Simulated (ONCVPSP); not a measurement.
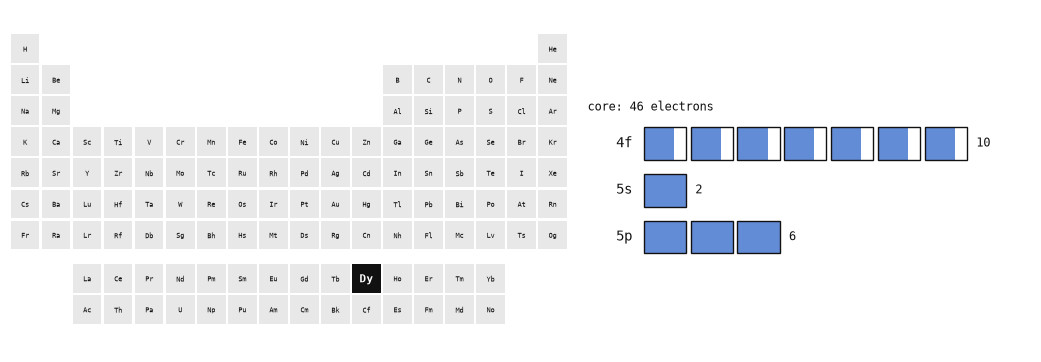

Figure 1. Left, the place of dysprosium in the periodic table; right, the valence shells of the reference configuration: a box for each of the 2l + 1 orbitals, shaded by the share of the shell that is filled, with the electron count at the right.

## Pseudopotential generation, with input and output: Dy

- system: dysprosium (Dy, Z = 66), core [Kr] 4d10, reference valence 4f10 5s2 5p6 (an ion of charge +2), valence charge 20.
- method: ONCV potential, PBE, scalar-relativistic, made with ONCVPSP 4.0.1

### Input file
```
# ATOM AND REFERENCE CONFIGURATION
# atsym  z   nc   nv     iexc    psfile
  Dy 66.00    9    3        4      upf
#
#   n    l    f
    1    0    2.00
    2    0    2.00
    2    1    6.00
    3    0    2.00
    3    1    6.00
    3    2   10.00
    4    0    2.00
    4    1    6.00
    4    2   10.00
    4    3   10.00
    5    0    2.00
    5    1    6.00
#
# PSEUDOPOTENTIAL AND OPTIMIZATION
# lmax
    3
#
#   l,   rc,      ep,       ncon, nbas, qcut
    0    2.20    0.00    4    7    6.90
    1    2.15    0.00    5   10    5.10
    2    2.35    0.28    4    7    4.50
    3    1.35    0.00    4    8   15.20
#
# LOCAL POTENTIAL
# lloc, lpopt,  rc(5),   dvloc0
    4    5    1.05    3.00
#
# VANDERBILT-KLEINMAN-BYLANDER PROJECTORs
# l, nproj, debl
    0    1    3.40
    1    3    4.00
    2    1    0.40
    3    2    2.50
#
# MODEL CORE CHARGE
# icmod, fcfact, rcfact
    3    2.50    1.60
#
# LOG DERIVATIVE ANALYSIS
# epsh1, epsh2, depsh
   -4.00    5.00    0.02
#
# OUTPUT GRID
# rlmax, drl
    6.00    0.01
#
# TEST CONFIGURATIONS
# ncnf
    4
# nvcnf
#   n    l    f
    4
    4    3   10.00
    5    0    2.00
    5    1    6.00
    6    0    2.00
#
    4
    4    3   10.00
    5    0    2.00
    5    1    6.00
    6    0    1.00
#
    3
    4    3    9.00
    5    0    2.00
    5    1    6.00
#
    4
    4    3   10.00
    5    0    2.00
    5    1    6.00
    6    1    2.00
#
```

Hardware: 1 CPU thread, shared host.

Run as:
```bash
oncvpsp.x < Dy.dat > Dy.out
```

### The program's output (extracts)
```
ONCVPSP  (Optimized Norm-Conservinng Vanderbilt PSeudopotential)
scalar-relativistic version 4.0.1

#   n    l    f        energy (Ha)
    1    0    2.00    -1.9725904E+03
    2    0    2.00    -3.2890729E+02
    2    1    6.00    -2.9186868E+02
    3    0    2.00    -7.3607294E+01
    3    1    6.00    -6.2239057E+01
    3    2   10.00    -4.7631340E+01
    4    0    2.00    -1.4969106E+01
    4    1    6.00    -1.1227983E+01
    4    2   10.00    -6.1357269E+00
    4    3   10.00    -6.2752535E-01
    5    0    2.00    -2.3164729E+00
    5    1    6.00    -1.4475480E+00

Reference configufation results
  iterations    34
  all-electron total energy (Ha)   -1.21565971D+04

Begin loop to  construct optimized pseudo wave functions
and semi-local pseudopoentials for all angular momenta

Calculating optimized projector #   1

 for l=   0

    Fraction of norm inside rc  0.964296
    Optimizing pswf for qcut=   6.90 a_B^-1,  ecut=  23.82 Ha
    Residual kinetic energy error=  6.36D-08 Ha

    Energy error per electron        Cutoff
         Ha          eV             Ha
         0.01000     0.27211        9.85
         0.00100     0.02721       13.50
         0.00010     0.00272       16.51
         0.00001     0.00027       18.91

   Wellstate for l =  1  n =  8
     eigenvalue =   2.5525
     asymptotic potential =   3.0525
     half-point radius =  3.8827

   Wellstate for l =  1  n =  9
     eigenvalue =   6.5525
     asymptotic potential =   7.0525
     half-point radius =  3.3742

Calculating optimized projector #   1

 for l=   1

    Fraction of norm inside rc  0.872085
    Optimizing pswf for qcut=   5.10 a_B^-1,  ecut=  13.02 Ha
    Residual kinetic energy error=  8.02D-05 Ha

    Energy error per electron        Cutoff
         Ha          eV             Ha
         0.01000     0.27211        5.43
         0.00100     0.02721        7.05
         0.00010     0.00272       12.30
         0.00001     0.00027       65.57

Calculating optimized projector #   2

 for l=   1

    Fraction of norm inside rc  0.104197
    Optimizing pswf for qcut=   5.10 a_B^-1,  ecut=  13.02 Ha
    Residual kinetic energy error=  5.39D-04 Ha

    Energy error per electron        Cutoff
         Ha          eV             Ha
         0.01000     0.27211        6.70
         0.00100     0.02721       11.01
         0.00010     0.00272       40.34
         0.00001     0.00027       86.61

Calculating optimized projector #   3

 for l=   1

    Fraction of norm inside rc  0.073219
    Optimizing pswf for qcut=   5.10 a_B^-1,  ecut=  13.02 Ha
    Residual kinetic energy error=  2.20D-02 Ha

    Energy error per electron        Cutoff
         Ha          eV             Ha
         0.01000     0.27211       14.52
         0.00100     0.02721       26.41
         0.00010     0.00272       95.90
         0.00001     0.00027      112.06

WARNING wellstate: moderately localized bound state found for n= 5 l=  2
WARNING scattering state with energy  0.05000000
WARNING will be used for the first projector

   Wellstate for l =  2  n =  6
     eigenvalue =   0.0500
     asymptotic potential =   0.5500
     half-point radius =  5.1552

Calculating optimized projector #   1

 for l=   2

    Fraction of norm inside rc  0.187542
    Optimizing pswf for qcut=   4.50 a_B^-1,  ecut=  10.15 Ha
    Residual kinetic energy error=  1.42D-04 Ha

    Energy error per electron        Cutoff
         Ha          eV             Ha
         0.01000     0.27211        6.21
         0.00100     0.02721        8.44
         0.00010     0.00272       11.06
         0.00001     0.00027       26.80

   Wellstate for l =  3  n =  6
     eigenvalue =   1.8725
     asymptotic potential =   2.3725
     half-point radius =  3.1978

Calculating optimized projector #   1

 for l=   3

    Fraction of norm inside rc  0.860195
    Optimizing pswf for qcut=  15.19 a_B^-1,  ecut= 115.34 Ha
    Residual kinetic energy error=  7.38D-07 Ha

    Energy error per electron        Cutoff
         Ha          eV             Ha
         0.01000     0.27211       73.67
         0.00100     0.02721       84.78
         0.00010     0.00272       93.92
         0.00001     0.00027      101.33

Calculating optimized projector #   2

 for l=   3

    Fraction of norm inside rc  0.059977
    Optimizing pswf for qcut=  15.19 a_B^-1,  ecut= 115.34 Ha
    Residual kinetic energy error=  8.51D-08 Ha

    Energy error per electron        Cutoff
         Ha          eV             Ha
         0.01000     0.27211       68.28
         0.00100     0.02721       82.31
         0.00010     0.00272       93.55
         0.00001     0.00027      101.87

Construct Vanderbilt / Kleinmman-Bylander projectors

B matrix Hermiticity error, ll=   1
   1   2    3.1902E-04
   1   3   -5.3712E-04
   2   3    2.1538E-04

  Orthonormal projector coefficients  1.2983E+01  4.1993E+00  9.1648E-01

B matrix Hermiticity error, ll=   3
   1   2   -4.1450E-04

  Orthonormal projector coefficients -1.8791E+01 -6.1019E+00

Model core correction analysis
  based on d2Exc/dn_idn_j

d2excae - all-electron derivatives

   -1.923311D-02   -1.235925D-02   -9.432272D-03
   -1.235903D-02   -2.594517D-02   -2.278732D-02
   -9.432066D-03   -2.278724D-02   -2.356499D-02

d2excps - pseudofunction derivatives with no core correction

   -3.864146D-02   -1.967405D-02   -1.330935D-02
   -1.967411D-02   -2.496376D-02   -2.244408D-02
   -1.330926D-02   -2.244402D-02   -2.336804D-02

rms 2nd derivative error    7.564555E-03

rmatch, rhocmatch    0.7826   28.2415

Teter function model core charge with specified parameters

d2excps - pseudofunction derivatives with core correction

   -2.649290D-02   -1.457260D-02   -1.061898D-02
   -1.457253D-02   -2.075967D-02   -1.955764D-02
   -1.061883D-02   -1.955749D-02   -2.138429D-02

rms 2nd derivative error    3.618264E-03

Pseudoatom total energy -144.811675

Diagnostic tests using Vanderbilt-Kleinman-Bylander pseudopotentials
  1 or more projectors used as specified by nproj input data

   l    rcore       rmatch      e in        delta e   norm test  slope test

   0   2.2028226   2.2697051  -2.3164729   0.0000007   1.0000038   0.9999950

   1   2.1507385   2.2160395  -1.4475480  -0.0000014   1.0000872   1.0000927
   1   2.1507385   2.2160395   2.5524520   0.0000404   1.0002284   1.0002284
   1   2.1507385   2.2160395   6.5524520   0.0001442   1.0004513   1.0004513

   2   2.3526499   2.4240815   0.0500000  -0.0000000   0.9999998   0.9999998

   3   1.3568851   1.3980831  -0.6275253   0.0000014   1.0002876   1.0002774
   3   1.3568851   1.3980831   1.8724747   0.0001086   1.0003605   1.0003605

 Testing for bound ghosts
   n   l    E NL Schr. Eq   E Basis Diag.   E Cutoff

       0                       -4.196616     26.60  WARNING - GHOST(-)
   1   0       -2.316472       -2.316417     26.60

   2   1       -1.447549       -1.447545    133.67

   3   2       -0.499334       -0.498104     34.87

   4   3       -0.627524       -0.625974    211.32

 Testing for highly-localized positive-energy ghosts
       l    <radius>/rc     E Basis Diag.   E Cutoff

       1        0.753660       10.888998    133.67  WARNING - GHOST(+)

Test configuration 0

   n   l     f        eae           eps        diff
   1   0  2.0000-1972.59041563
   2   0  2.0000 -328.90729080
   2   1  6.0000 -291.86867576
   3   0  2.0000  -73.60729385
   3   1  6.0000  -62.23905694
   3   2 10.0000  -47.63133970
   4   0  2.0000  -14.96910603
   4   1  6.0000  -11.22798261
   4   2 10.0000   -6.13572687
   4   3 10.0000   -0.62752535   -0.62752396    1.39D-06
   5   0  2.0000   -2.31647295   -2.31647225    7.01D-07
   5   1  6.0000   -1.44754799   -1.44754935   -1.36D-06

    Total energies and differences
      AE_ref= -1.21565971D+04  AE_tst= -1.21565971D+04  dif=  0.00D+00
      PS_ref= -1.44811675D+02  PS_tst= -1.44811675D+02  dif=  3.63D-10
      PSP excitation error= -3.63D-10

Test configuration 1

sratom123: lschfb convergence ERROR n,l,iter=   4   3   4
```

### Outcome

```tsv
quantity	value
outcome	ended with an error
wall time	2.6 s
```

### What went wrong

The generator stopped with the message “sratom123: lschfb convergence ERROR n,l,iter= 4 3 4”. In words: the all-electron bound-state solver failed for one shell. It was at work on the f channel when it stopped.
